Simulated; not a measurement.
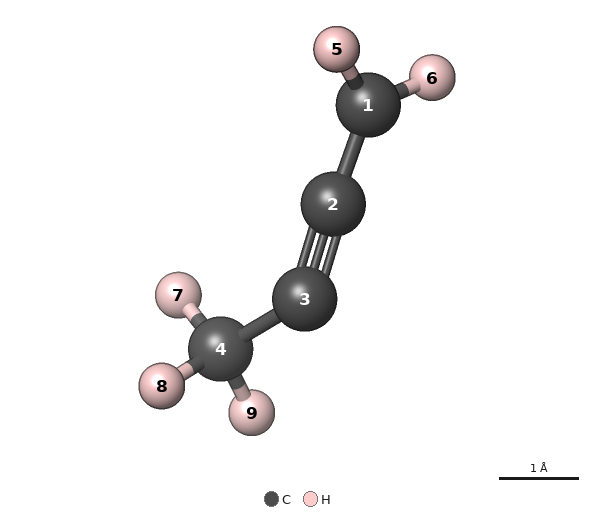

Numbered structure. State: charge −1, singlet. Computed geometry: PBE0-D4/def2-TZVPD optimisation. No frequency run is at hand to confirm it as a minimum.

### Describe the coordination of atom 1.

C1 has 3 neighbours (C2 at 1.35, H5 at 1.09, H6 at 1.09 Å); the arrangement is trigonal planar.

### How are the neighbours of atom 2 arranged?

C2 has 2 neighbours (C1 at 1.35, C3 at 1.27 Å); the arrangement is linear.

### What is the geometry at C4?

C4 has 4 neighbours (C3 at 1.49, H7 at 1.11, H8 at 1.10, H9 at 1.10 Å); the arrangement is tetrahedral.

### What is the geometry at C3?

C3 has 2 neighbours (C2 at 1.27, C4 at 1.49 Å); the arrangement is bent.

The PBE0-D4/def2-TZVPD relaxation behind this (9 atoms in its input) took 33 s of wall time on 2 threads of AMD EPYC 9B45. The host was shared, and the program was a development build.
